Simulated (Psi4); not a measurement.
**Run report: NH, property calculation**

System: NH (imidogen), multiplicity 3, SMILES [NH].
Method: PBEsol/cc-pVTZ-DK, UKS, dispersion D4, sfX2C (Psi4 1.11).

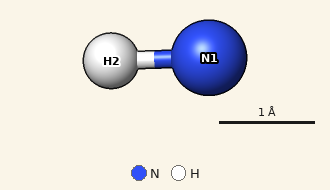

*The input geometry (ball-and-stick view, seen at a tilt; atoms are numbered from 1 in the order of the input).*

Bond lengths as drawn: H–N 1.04 Å.

## Input file (hn.dat)
```
memory 1600 mb

molecule molecule1 {
  0 3
  N
  H 1 1.03621
  symmetry c1
}

set {
  basis cc-pVTZ-DK
  reference uks
  relativistic x2c
}

result, w = energy('pbesol-d4', return_wfn=True)
oeprop(w, 'MULLIKEN_CHARGES', 'WIBERG_LOWDIN_INDICES', 'LOWDIN_CHARGES', 'MULTIPOLE(3)', 'DIPOLE')
```

Machine: 1 thread of Intel Xeon (Granite Rapids), 64 GiB of memory available, shared host.

Command:
```bash
psi4 hn.dat hn.out -n 1
```

## What the program printed
```
Psi4 1.11 release

Relativistic analytic gradients are not implemented yet, re-routing to finite differences.

   => Loading Basis Set <=

    Name: CC-PVTZ-DK
    Role: ORBITAL
    Keyword: BASIS

qcengine.exceptions.InputError: Can't guess -D correction level from (pbe-sol-d4bjeeqatm)

Printing out the relevant lines from the Psithon --> Python processed input file:
    ""","molecule1")
    core.IO.set_default_namespace("molecule1")
    core.set_global_option("BASIS", "cc-pVTZ-DK")
    core.set_global_option("REFERENCE", "uks")
    core.set_global_option("RELATIVISTIC", "x2c")
--> result, w = energy('pbesol-d4', return_wfn=True)
    oeprop(w, 'MULLIKEN_CHARGES', 'WIBERG_LOWDIN_INDICES', 'LOWDIN_CHARGES', 'MULTIPOLE(3)', 'DIPOLE')

!------------------------------------------------------------!
!                                                            !
!  Can't guess -D correction level from (pbe-sol-d4bjeeqatm) !
!                                                            !
!------------------------------------------------------------!

    Psi4 run time: 0:00:00.12
```

## Outcome

- outcome: refused by the program

The program refused the input: “Can't guess -D correction level from (pbe-sol-d4bjeeqatm)”

Timing: the Psi4 run behind this (2 atoms in its input) lasted 0.93 s of wall time on one thread of Intel Xeon 6975P-C (Granite Rapids). The machine was shared with other jobs.
